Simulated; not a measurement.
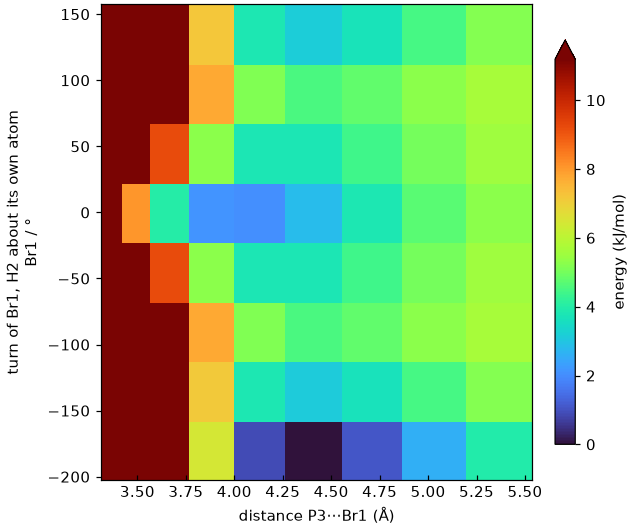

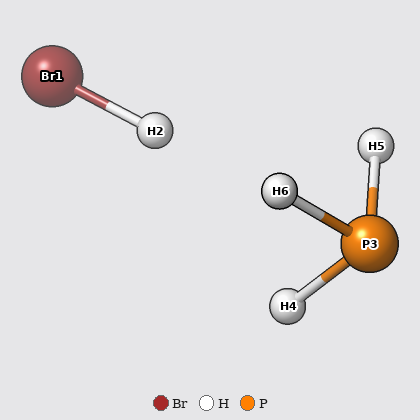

Energy landscape of the pair BrH···H₃P. The turn is about an axis along (−0.79, −0.62, 0.01) in the frame of the relaxed pair, normal to the line between the partners. Coordinates scanned: (1) distance P3···Br1; (2) turn of Br1, H2 about its own atom Br1. The grid has 9 × 8 points. Points are written as (first, second). All energies are given in kJ/mol relative to the lowest grid point. Energies and slopes of some neighbouring points disagree (a jump in structure or state, or too coarse a mesh). These are results of RKS B3LYP-D4/def2-TZVPD, not measurements.

The picture shows one coloured cell a grid point, one colour for all values above the top of the scale. The second picture is the structure at the lowest point.

Q: Describe this landscape.

A: The lowest grid point is at (4.403 Å, −180°). Some other grid points that lie below all their computed neighbours, which need not make them true minima: (4.125 Å, 0°) (2.0 kJ/mol higher). The highest grid point, (3.367 Å, −180°), lies 62.0 kJ/mol above the lowest.

Each point was launched as `dft run input.yaml --threads 1 --pin off --max-ram 2560MiB --backend cpu --events-out ev --progress --plain --runs-dir out`. Time for the 72 points that were run: 6.3 min on 1 thread of Arm Neoverse V2 (shared host).
